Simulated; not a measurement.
# V2COS MXene monolayer in a perpendicular field

What dipole does a perpendicular field induce in the V2COS MXene monolayer? A positive field points along +c.

Calculated with an electronic-structure code; plane-wave DFT, PBE-D3(BJ), built-in PAW (set soft_1); PAW set soft_1.

**1. Starting point**

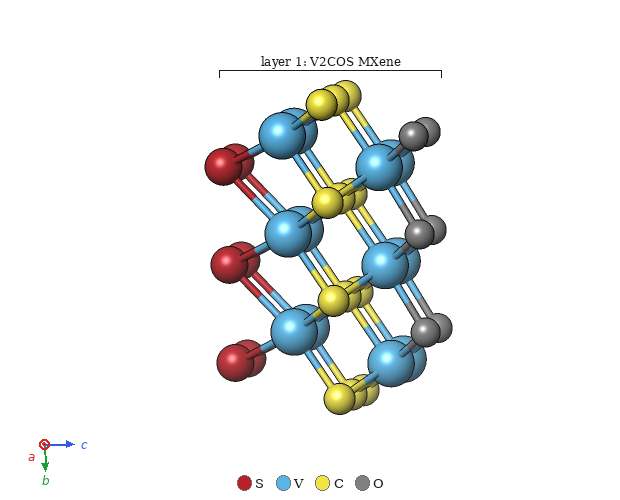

The cell as given, from the side, with the c axis across the page (sulfur red, vanadium blue, carbon yellow, oxygen grey). 2×3×1 cells are drawn. Some periodic images of atoms are drawn too.

The cell holds 5 atoms: 1 S, 2 V, 1 C and 1 O. Cell: a = 3.012 Å, b = 3.012 Å, c = 41.231 Å, α = 90.0°, β = 90.0°, γ = 120.0°. Vacuum lies along c.

Structure file:

```cif
data_structure
_symmetry_space_group_name_H-M 'P 1'
_symmetry_Int_Tables_number 1
_cell_length_a 3.0122
_cell_length_b 3.0122
_cell_length_c 41.2306
_cell_angle_alpha 90.000
_cell_angle_beta 90.000
_cell_angle_gamma 120.000
_cell_volume 323.97
loop_
_atom_site_label
_atom_site_type_symbol
_atom_site_fract_x
_atom_site_fract_y
_atom_site_fract_z
_atom_site_occupancy
S1 S 0.33333 0.66667 0.43778 1
V2 V 0.66667 0.33333 0.47884 1
C3 C 0.00000 0.00000 0.50767 1
V4 V 0.33333 0.66667 0.53649 1
O5 O 0.66667 0.33333 0.56222 1
```

**2. Relaxation**

The starting cell is a guess, so the in-plane lattice and the atoms are relaxed first, with the slab cut off from its images along the normal.

input.yaml reads:

```yaml
crystal:
  lattice:
    - [3.012152, 0.0, 0.0]
    - [-1.506076, 2.6086001521, 0.0]
    - [0.0, 0.0, 41.2306167711]
  atoms:
    - { symbol: S, position: [0.3333333333, 0.6666666667, 0.4377814695] }
    - { symbol: V, position: [0.6666666667, 0.3333333333, 0.4788412314], spin: 2.0 }
    - { symbol: C, position: [0.0, 0.0, 0.5076672597] }
    - { symbol: V, position: [0.3333333333, 0.6666666667, 0.5364932881], spin: 2.0 }
    - { symbol: O, position: [0.6666666667, 0.3333333333, 0.5622185305] }
  periodic: [true, true, false]
magnetization:
  spin_polarized: true
kpoints:
  mp_grid: { grid: [12, 12, 1] }
hamiltonian:
  xc: pbe
  dispersion: d3bj
  pseudopotentials: { kind: paw, paw: { folder: soft_1 } }
scf:
  occupations: { method: fermi_dirac, width: 0.05 }
  convergence: { dr2_threshold: 1.0e-09 }
relax:
  f_tol: 0.004
  max_steps: 90
  cell: {}
output:
  write_potential: true
  write_density: true
  volumetric_format: npy
```

Run with:

```sh
$ dft run input.yaml --threads 2 --pin off --max-ram 3072MiB --backend cpu --events-out ev --progress --plain --runs-dir out
```

Numbers of over 12 decimals in the logs are rounded to 6 here.

Output:

```text
Warning: relax.cell: scf.convergence.dr2_threshold = 1e-9 eV is looser than the 2.18402065338e-10 eV advised for a relaxation that steers and ends on the stress (1e-10 eV for each atom of the cell: 5, times the square of relax.cell.stress_2d_tol = 0.05 N/m over 15.1 Å (the atoms' height at the walk's start and 5 Å past either face), 3.305e-2 GPa, over a crystal's default 0.05). What an SCF threshold leaves in a stress goes as its square root, and in the free energy as the threshold itself, and one threshold admits the most on a small cell: [figures from the program's tests cut] Set scf.convergence.dr2_threshold to 2.18402065338e-10 eV or tighter. [rest of the remark cut]
Engine: dft, aarch64-unknown-linux-gnu
Pseudopotentials: kind: paw
Pseudopotential: S, paw, valence charge 6, recommended cutoff 420 eV (normal), soft_1/S.paw
Pseudopotential: V, paw, valence charge 13, recommended cutoff 420 eV (normal), soft_1/V.paw
Pseudopotential: C, paw, valence charge 4, recommended cutoff 420 eV (normal), soft_1/C.paw
Pseudopotential: O, paw, valence charge 6, recommended cutoff 420 eV (normal), soft_1/O.paw
Functional definition: PBE
  parameter kappa = 0.804
  parameter beta = 0.066725
  exchange = pbe_x(kappa = kappa, mu = beta*pi^2/3)
  correlation = pbe_c(beta = beta)
Crystal: 5 atoms, lattice volume = 323.970 Å³
Basis set: ecut = 420 eV, 6113 PW (Γ), exchange–correlation on 48×48×576 points (8 copies of the dense FFT grid, shifted against one another)
Bands: 28, of which v1, the nominal top of the filled ones, is band 21 counted from 1 (20 counted from 0)
Symmetry: 6 space group operations
Space group: P3m1 (ITA 156), of the structure as read, at distance tolerance 6.9e-5 Å
Magnetic group: BNS 156.49 (UNI 1279), of the structure as read, at distance tolerance 6.9e-5 Å
k-points: 19 of 144 (time reversal used)
Non-local potential: S, projectors of the file, l = 0: 2, l = 1: 2, l = 2: 1
Non-local potential: V, projectors of the file, l = 0: 3, l = 1: 2, l = 2: 3, l = 3: 1
Non-local potential: C, projectors of the file, l = 0: 2, l = 1: 2, l = 2: 1
Non-local potential: O, projectors of the file, l = 0: 2, l = 1: 2, l = 2: 1
PAW form: soft (Blöchl's): semilocal exchange-correlation on the pseudo side does not see the compensation charge
PAW one-centre angular grid: S, 110 points (default); XC on 64 Gauss nodes
PAW one-centre angular grid: V, 590 points (default); XC on 64 Gauss nodes
PAW one-centre angular grid: C, 110 points (default); XC on 64 Gauss nodes
PAW one-centre angular grid: O, 110 points (default); XC on 64 Gauss nodes
Initial density: superposition of atomic densities (neutral atoms: chi_scale 0, normalization atom)
Starting moments: Σ|m| = 4 μB on 2 of 5 sites
Initial wavefunctions: pseudopotential atomic-orbital guess
Functional: x = pbe(κ = 0.804, μ = 0.219515), c = pbe(β = 0.066725)
SCF iter   1: F=—  HF=-7553.879677 eV  |F-HF|=—  |Δ(HF+E_count)|=         —  Δρ=4.72e-2 (↑4.72e-2 ↓3.11e-2)  dr2=2.92e1  dr2_m=1.18e0  M=1.911 μB ∫|m|=2.434 μB  β_m=0.30  ethr=3.10e-3  ⟨swp⟩=16.3  Hψ=8672  notcnv=0
Mixer restart at iter 1: flushing history
preconditioner: auto → LDOS  [metal: Δε(μ)=0.023 eV  Ē_g=9.055 eV  σ=0.050 eV  W_gap=0.11  n_scr=24 (ndim 8)  ℏωp=10.5 eV  f_vac=0.786  D(μ)=3.70/eV (n_scr^D=18)]
spin=Collinear: LDOS preconditioning applied to the charge; magnetization (m = ρ↑ − ρ↓) channel mixes plain (no charge-response kernel on spin).
SCF iter   2: F=—  HF=-7550.193630 eV  |F-HF|=—  |Δ(HF+E_count)|=    3.69e0  Δρ=2.95e-2 (↑2.95e-2 ↓1.87e-2)  dr2=9.56e0  dr2_m=6.60e-1  M=1.674 μB ∫|m|=2.364 μB  β_m=0.51  ethr=3.10e-3  ⟨swp⟩=4.6  Hψ=2986  notcnv=0  defer=27
SCF iter   3: F=—  HF=-7548.912654 eV  |F-HF|=—  |Δ(HF+E_count)|=    1.28e0  Δρ=7.78e-3 (↑6.84e-3 ↓7.78e-3)  dr2=8.75e-2  dr2_m=1.22e-1  M=1.230 μB ∫|m|=1.986 μB  β_m=0.72  ethr=3.10e-3  ⟨swp⟩=3.9  Hψ=2854  notcnv=0  defer=29
SCF iter   4: F=—  HF=-7549.556574 eV  |F-HF|=—  |Δ(HF+E_count)|=         —  Δρ=1.68e-2 (↑1.68e-2 ↓1.28e-2)  dr2=1.04e-1  dr2_m=6.43e-1  M=0.178 μB ∫|m|=0.507 μB  β_m=1.00  ethr=2.08e-4  ⟨swp⟩=4.1  Hψ=3143  notcnv=0  defer=22  κ⁻¹=2.2e-3(r=2)
SCF iter   5: F=—  HF=-7549.353727 eV  |F-HF|=—  |Δ(HF+E_count)|=   2.03e-1  Δρ=2.50e-3 (↑2.50e-3 ↓1.33e-3)  dr2=4.32e-2  dr2_m=7.29e-3  M=0.121 μB ∫|m|=0.238 μB  β_m=0.72  ethr=1.19e-4  ⟨swp⟩=3.6  Hψ=2796  notcnv=0  defer=22
SCF iter   6: F=—  HF=-7549.360785 eV  |F-HF|=—  |Δ(HF+E_count)|=   7.06e-3  Δρ=1.18e-3 (↑1.18e-3 ↓1.05e-3)  dr2=1.61e-3  dr2_m=3.45e-3  M=0.089 μB ∫|m|=0.177 μB  β_m=0.82  ethr=1.03e-4  ⟨swp⟩=4.4  Hψ=2476  notcnv=0  defer=7
SCF iter   7: F=—  HF=-7549.361803 eV  |F-HF|=—  |Δ(HF+E_count)|=   1.02e-3  Δρ=7.84e-4 (↑7.84e-4 ↓6.19e-4)  dr2=6.87e-4  dr2_m=1.40e-3  M=0.065 μB ∫|m|=0.134 μB  β_m=0.91  ethr=3.83e-6  ⟨swp⟩=3.9  Hψ=2671  notcnv=0  defer=4
SCF iter   8: F=—  HF=-7549.362326 eV  |F-HF|=—  |Δ(HF+E_count)|=   5.23e-4  Δρ=4.13e-4 (↑4.13e-4 ↓3.75e-4)  dr2=1.11e-3  dr2_m=3.20e-4  M=0.033 μB ∫|m|=0.076 μB  β_m=0.87  ethr=1.64e-6  ⟨swp⟩=3.9  Hψ=2681  notcnv=0  defer=2
SCF iter   9: F=—  HF=-7549.362135 eV  |F-HF|=—  |Δ(HF+E_count)|=   1.90e-4  Δρ=2.68e-4 (↑1.76e-4 ↓2.68e-4)  dr2=1.05e-4  dr2_m=1.33e-4  M=0.016 μB ∫|m|=0.044 μB  β_m=0.93  ethr=1.64e-6  ⟨swp⟩=3.4  Hψ=2328  notcnv=0  defer=2
SCF iter  10: F=—  HF=-7549.362146 eV  |F-HF|=—  |Δ(HF+E_count)|=   1.01e-5  Δρ=1.41e-4 (↑1.41e-4 ↓8.18e-5)  dr2=1.13e-4  dr2_m=1.61e-5  M=0.007 μB ∫|m|=0.016 μB  β_m=0.84  ethr=2.51e-7  ⟨swp⟩=3.3  Hψ=2431  notcnv=0  defer=2
SCF iter  11: F=—  HF=-7549.362138 eV  |F-HF|=—  |Δ(HF+E_count)|=   7.64e-6  Δρ=2.69e-5 (↑2.69e-5 ↓2.20e-5)  dr2=3.49e-6  dr2_m=7.20e-7  M=0.002 μB ∫|m|=0.004 μB  β_m=0.82  ethr=2.51e-7  ⟨swp⟩=2.7  Hψ=1922  notcnv=0  defer=2
SCF iter  12: F=—  HF=-7549.362138 eV  |F-HF|=—  |Δ(HF+E_count)|=   3.82e-7  Δρ=1.00e-5 (↑1.00e-5 ↓8.00e-6)  dr2=6.09e-7  dr2_m=1.37e-7  M=0.001 μB ∫|m|=0.001 μB  β_m=0.84  ethr=8.31e-9  ⟨swp⟩=3.9  Hψ=2688  notcnv=0  defer=2
SCF iter  13: F=—  HF=-7549.362139 eV  |F-HF|=—  |Δ(HF+E_count)|=   4.01e-7  Δρ=3.35e-6 (↑3.35e-6 ↓3.24e-6)  dr2=4.67e-8  dr2_m=2.16e-8  M=0.000 μB ∫|m|=0.000 μB  β_m=0.82  ethr=1.45e-9  ⟨swp⟩=3.4  Hψ=2271  notcnv=0  defer=2
SCF iter  14: F=—  HF=-7549.362139 eV  |F-HF|=—  |Δ(HF+E_count)|=   2.88e-8  Δρ=1.29e-6 (↑1.07e-6 ↓1.29e-6)  dr2=7.72e-9  dr2_m=2.99e-9  M=0.000 μB ∫|m|=0.000 μB  β_m=0.83  ethr=1.11e-10  ⟨swp⟩=3.5  Hψ=2474  notcnv=0  defer=2
[...]
relax step   6: F+E_penalty+E_count = -7549.70480863 eV  Δ(F+E_penalty+E_count) = +6.516e-6 eV  max|allowed force component| = 1.308e-3 eV/Å  Δτ_max = 0.0006 Å  P = -0.008 N/m  Ω = 309.698 Å³  energy of the carried Pulay correction = +5.506e-3 eV  fix = [c, alpha, beta]  reactions: c -0.000 N/m  (7 SCF iters, accepted)
[...]
relax step   7: F+E_penalty+E_count = -7549.69983861 eV  Δ(F+E_penalty+E_count) = +4.970e-3 eV  max|allowed force component| = 1.281e-3 eV/Å  Δτ_max = 0.0000 Å  P = -0.074 N/m  Ω = 309.698 Å³  fix = [c, alpha, beta]  reactions: c -0.000 N/m  stress off target by 7.44e-2 N/m on what of the cell is left free  SCF on the basis re-selected at this cell (its energy is not comparable with the rows above)  (7 SCF iters)
[...]
relax step   8: F+E_penalty+E_count = -7549.69990750 eV  Δ(F+E_penalty+E_count) = -6.888e-5 eV  max|allowed force component| = 3.095e-4 eV/Å  Δτ_max = 0.0004 Å  P = -0.000 N/m  Ω = 309.559 Å³  energy of the carried Pulay correction = +6.079e-5 eV  fix = [c, alpha, beta]  reactions: c -0.000 N/m  (8 SCF iters, accepted)
iter 1 solved again at ethr=3.85e-7 eV; its pass at ethr=3.10e-3 eV (dr2=1.62e-4 eV) is discarded
SCF iter   1: F=—  HF=-7549.699747 eV  |F-HF|=—  |Δ(HF+E_count)|=         —  Δρ=1.17e-6 (↑1.17e-6 ↓1.17e-6)  dr2=2.75e-8  dr2_m=1.84e-11  M=0.000 μB ∫|m|=0.000 μB  β_m=0.65  ethr=3.85e-7  ⟨swp⟩=6.3  Hψ=13682  notcnv=0
eigensolver tolerance schedule: the retry pair's looser diagonalisation over-reported the residual by 5869.35 of it (diagonalisation noise at 2.68 of the residual, at the tolerance the schedule requests for it); recorded, not acted on — ethr = c·dr2/N_el stays at c = 1.0e-1
preconditioner: auto → LDOS  [metal: Δε(μ)=0.097 eV  Ē_g=7.925 eV  σ=0.050 eV  W_gap=0.44  n_scr=22 (ndim 8)  ℏωp=10.8 eV  f_vac=0.799  D(μ)=2.16/eV (n_scr^D=14)]
spin=Collinear: LDOS preconditioning applied to the charge; magnetization (m = ρ↑ − ρ↓) channel mixes plain (no charge-response kernel on spin).
SCF iter   2: F=—  HF=-7549.699857 eV  |F-HF|=—  |Δ(HF+E_count)|=   1.10e-4  Δρ=1.44e-6 (↑1.44e-6 ↓1.43e-6)  dr2=4.42e-8  dr2_m=1.24e-11  M=0.000 μB ∫|m|=0.000 μB  β_m=0.30  ethr=6.55e-11  ⟨swp⟩=6.5  Hψ=4446  notcnv=0
SCF iter   3: F=—  HF=-7549.699857 eV  |F-HF|=—  |Δ(HF+E_count)|=   4.76e-9  Δρ=7.32e-7 (↑7.32e-7 ↓7.19e-7)  dr2=9.40e-9  dr2_m=1.31e-11  M=0.000 μB ∫|m|=0.000 μB  β_m=0.65  ethr=6.55e-11  ⟨swp⟩=2.8  Hψ=1663  notcnv=0
SCF iter   4: F=—  HF=-7549.699857 eV  |F-HF|=—  |Δ(HF+E_count)|=   2.42e-9  Δρ=2.25e-7 (↑2.24e-7 ↓2.25e-7)  dr2=7.61e-10  dr2_m=8.45e-12  M=0.000 μB ∫|m|=0.000 μB  β_m=0.66  ethr=2.24e-11  ⟨swp⟩=3.4  Hψ=2383  notcnv=0
SCF iter   5: F=-7549.699857 eV  HF=-7549.699857 eV  |F-HF|=2.79e-10  |Δ(HF+E_count)|=   1.27e-9  Δρ=1.54e-7 (↑1.28e-7 ↓1.54e-7)  dr2=6.83e-10  dr2_m=2.08e-12  M=0.000 μB ∫|m|=0.000 μB  ethr=1.81e-12  ⟨swp⟩=12.4  Hψ=8720  notcnv=0
the starting moments were not kept: the SCF closed with an absolute magnetisation of 8.8e-6 μB, where they sum to 4 μB in size (2 sites). That is at most 0.1 of that sum. Measured as dr2_m measures the in/out step, that magnetisation stands 3.0e-11 eV from none, at or under the dr2_threshold of 1.0e-9 eV: it is no larger than a step whose dr2_m would equal this threshold.
SCF 9 converged in 5 iterations: F = -7549.699857 eV  dr2 = 6.83e-10
relax step   9: F+E_penalty+E_count = -7549.69985699 eV  Δ(F+E_penalty+E_count) = +5.050e-5 eV  max|allowed force component| = 3.021e-4 eV/Å  Δτ_max = 0.0000 Å  P = -0.001 N/m  Ω = 309.559 Å³  fix = [c, alpha, beta]  reactions: c -0.000 N/m  stress off target by 1.10e-3 N/m on what of the cell is left free  SCF on the basis re-selected at this cell (its energy is not comparable with the rows above)  (5 SCF iters)
basis re-selected at this cell: Δ(F+E_penalty+E_count) = +5.050e-5 eV, ΔP = -0.001 N/m vs the last step (what re-selecting the basis moved, of the pressure what is left beyond the Pulay correction that the steps carried, after the strain that the cell walked since its last selection, with what the two solves' SCF thresholds leave and, on support functions, any second-order correction that the steps lacked; it is no m [...]
WARN: The output density's exchange-correlation potential varies sharply where the density is thin. Do not read a vacuum level from v_tot or v_xc, or from such a field of the output density. On a cell that repeats whose density bears no net charge and no dipole along the vacuum's axis use v_es (v_loc + v_h of the components); under efield.dipole_correction with no amplitude use v_es + v_field, which holds any externa [...]
SCF converged after 5 iterations
Magnetization: 0.0000 μB (21.0000 up, 21.0000 down)
Absolute magnetization: 0.0000 μB (∫|ρ↑−ρ↓|, with the PAW one-centre terms)
Spin contamination: 0.0000 ħ² per cell (⟨S²⟩ above its minimum at these occupations)
Per-site moments (μB) at R_I (Å): [(3.7959762861515123e-7, 0.968183), (-1.5543818515467335e-6, 0.833626), (-2.921313907442761e-7, 0.833626), (4.390847107726366e-6, 0.811975), (-9.298231450483089e-8, 0.811975)]
Free energy (F): -7549.699857 eV
Harris-Foulkes:  -7549.699857 eV  (|F-HF|=2.79e-10)
Internal energy: -7549.682335 eV  (E = F + TS)
E sigma→0 (E₀):  -7549.691096 eV
Entropy (-TS):   -0.017522 eV (-3.504 meV/atom)
Fermi energy:    -5.872695 eV
--- Per-component energies (eV) ---
  E_band       = -1136.737576
  E_kinetic    = 954.072675
  E_local      = -181415.860971  (includes V_loc(G=0)·N_el)
  E_nonlocal   = 269.134762
  E_hartree    = 90032.100368
  E_xc         = -439.948334
  E_vxc        = -526.340432  (∫ρ·V_xc dr)
  E_paw        = -3119.763308  (= ΣΔE_a)
  E_vpaw       = -481.948380  (= ΣTr[D̂ρ^β])
  E_aug_tail   = 0.002973  (compensation charges beyond the density's cutoff)
  E_ewald      = 86172.099255
  E_disp       = -1.519755  (pairwise vdW)
  E_smearing   = -0.017522  (= −TS)
  E_closure    = -0.000000  (closes the sum)
  Σ components = -7549.699857   (vs F -7549.699857, Δ=0.00e0)
--- Forces (eV/Å), atoms counted from 1 ---
  atom   1  S      0.00000000    -0.00000000    -0.00029476
  atom   2  V      0.00000000    -0.00000000    -0.00021145
  atom   3  C      0.00000000     0.00000000     0.00012800
  atom   4  V      0.00000000     0.00000000     0.00030448
  atom   5  O      0.00000000    -0.00000000     0.00008571
  max |Σ_I F_I| component: 1.20e-5 eV/Å
--- 2D stress c σ (N/m, compression-positive) ---
       -0.001101       0.000000      -0.000000
        0.000000      -0.001101       0.000000
       -0.000000       0.000000      -0.000000
  P = ½ c Tr σ = -0.0011 N/m
--- Band table (eV; the first three rows and the last of 38) ---
  k-point 0 ↑: bands = [... 17 lower, -8.1416, -6.6160, -6.6160, -5.7553, -5.4484, -5.4484, -5.2676, -5.2676, ... 3 higher]
  k-point 1 ↑: bands = [... 17 lower, -7.9469, -6.9825, -6.8046, -6.1477, -5.5196, -5.3064, -5.0669, -4.9827, ... 3 higher]
  k-point 2 ↑: bands = [... 17 lower, -8.2527, -7.6665, -7.0467, -6.5745, -5.6174, -5.2229, -4.8834, -4.5050, ... 3 higher]
  k-point 18 ↓: bands = [... 17 lower, -9.7901, -9.2794, -9.1804, -5.6600, -5.4893, -4.8873, -4.5813, -4.3748, ... 3 higher]
  the weakly bound empty levels are not read free of the cell's end (no_gap_told)
--- Relaxed structure (7 steps of the walk, 7 accepted, 2 SCFs on fresh bases) ---
  F+E_penalty+E_count = -7549.69985699 eV   max|allowed force component| = 3.021e-4 eV/Å   (the final SCF, on the basis selected at the relaxed cell)
  cell:  # Å, volume = 309.5587 Å³
    - [2.944396, 0, 0]
    - [-1.472198, 2.549922, 0]
    - [0, 0, 41.2306167711]
  atoms:
    - { symbol: S, position: [0.333333, 0.666667, 0.440974] }
    - { symbol: V, position: [0.666667, 0.333333, 0.480225] }
    - { symbol: C, position: [-9.49426335351186e-19, 0, 0.506730] }
    - { symbol: V, position: [0.333333, 0.666667, 0.535502] }
    - { symbol: O, position: [0.666667, 0.333333, 0.559571] }
```

Elapsed: 3.5 min, on 2 threads of Arm Neoverse V1, shared host; peak memory 0.74 GiB; 7 min of CPU time.

Step by step:

```
step  energy less that of the first step (eV)  largest force component (eV/Å)  volume (Å³)
   1                                   0.0000                          1.4300       323.97
   2                                  -0.2953                          0.6335       319.02
   3                                  -0.3415                          0.1630       308.96
   4                                  -0.3426                          0.0598       309.55
   5                                  -0.3427                          0.0120       309.67
   6                                  -0.3427                          0.0013       309.70
  7*                                  -0.3377                          0.0013       309.70
   8                                  -0.3378                          0.0003       309.56
  9*                                  -0.3377                          0.0003       309.56
```

Relaxation steps marked * repeat the geometry before them on a plane-wave basis chosen anew for their cell, so energy and pressure can jump there.

Forces are held to the 6 operations that the run works with; a distortion that breaks them can't arise in this run.

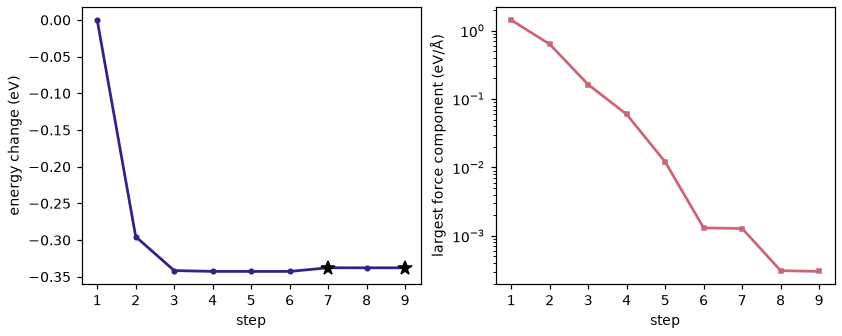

Energy and largest force along the relaxation. Stars mark steps on a basis chosen anew.

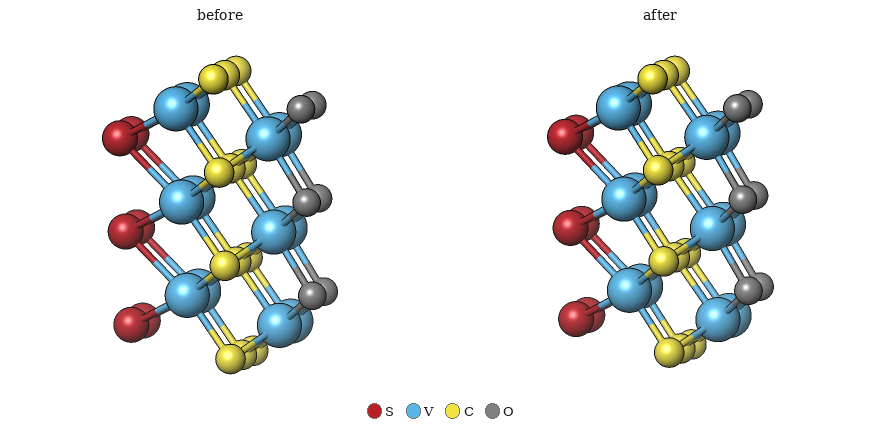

Before and after, at one scale.

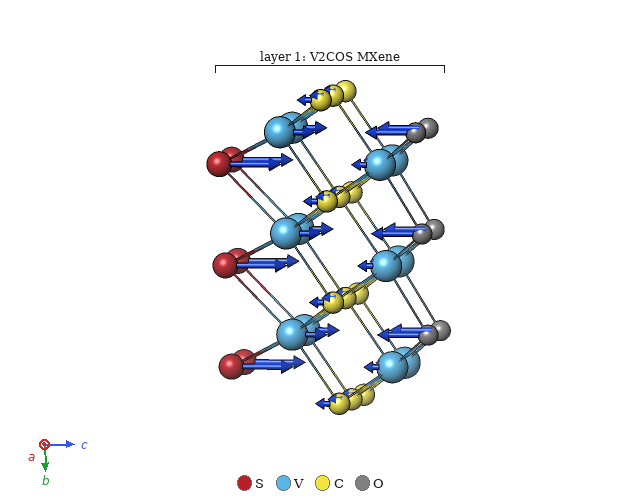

Displacements in the relaxation, exaggerated, measured against the changing cell; the longest in the cell stands for 0.13 Å. 2×3×1 cells are drawn. Some periodic images of atoms are drawn too.

```
cell as run  before  after  change
      a (Å)   3.012  2.944  -2.2 %
      b (Å)   3.012  2.944  -2.2 %
```

The atoms that moved most (Å, along periodic axes as changes of fractional coordinates times the final cell, across vacuum about the mean position):

```
atom     dx     dy      dz  length
  S1  0.000  0.000   0.132   0.132
  O5  0.000  0.000  -0.109   0.109
  V2  0.000  0.000   0.057   0.057
  V4  0.000  0.000  -0.041   0.041
  C3  0.000  0.000  -0.039   0.039
```

Final coordinates:

```cif
data_structure
_symmetry_space_group_name_H-M 'P 1'
_symmetry_Int_Tables_number 1
_cell_length_a 2.9444
_cell_length_b 2.9444
_cell_length_c 41.2306
_cell_angle_alpha 90.000
_cell_angle_beta 90.000
_cell_angle_gamma 120.000
_cell_volume 309.56
loop_
_atom_site_label
_atom_site_type_symbol
_atom_site_fract_x
_atom_site_fract_y
_atom_site_fract_z
_atom_site_occupancy
S1 S 0.33333 0.66667 0.44097 1
V2 V 0.66667 0.33333 0.48023 1
C3 C 0.00000 0.00000 0.50673 1
V4 V 0.33333 0.66667 0.53550 1
O5 O 0.66667 0.33333 0.55957 1
```

Numbers from this step:

```yaml
energy_at_zero_smearing: -7549.6911 eV
```

The lattice constant a goes from 3.012 to 2.944 Å.

(Continued in part 2 of 2.)

[Logs are printed without paths, hosts, clocks, repeated set-up lines and the standing remarks that a program may print on its own settings, such as how far it seeks lower states.]

[Hosts, paths, dates, database ids (printed as entryN), source tags and the programs' standing remarks are cut or masked in the printed files.]

[Maps of the electrostatic potential energy from the program leave out the sawtooth potential of an applied field or a dipole correction, so their vacuum need not be flat; planar profiles and work functions include it.]
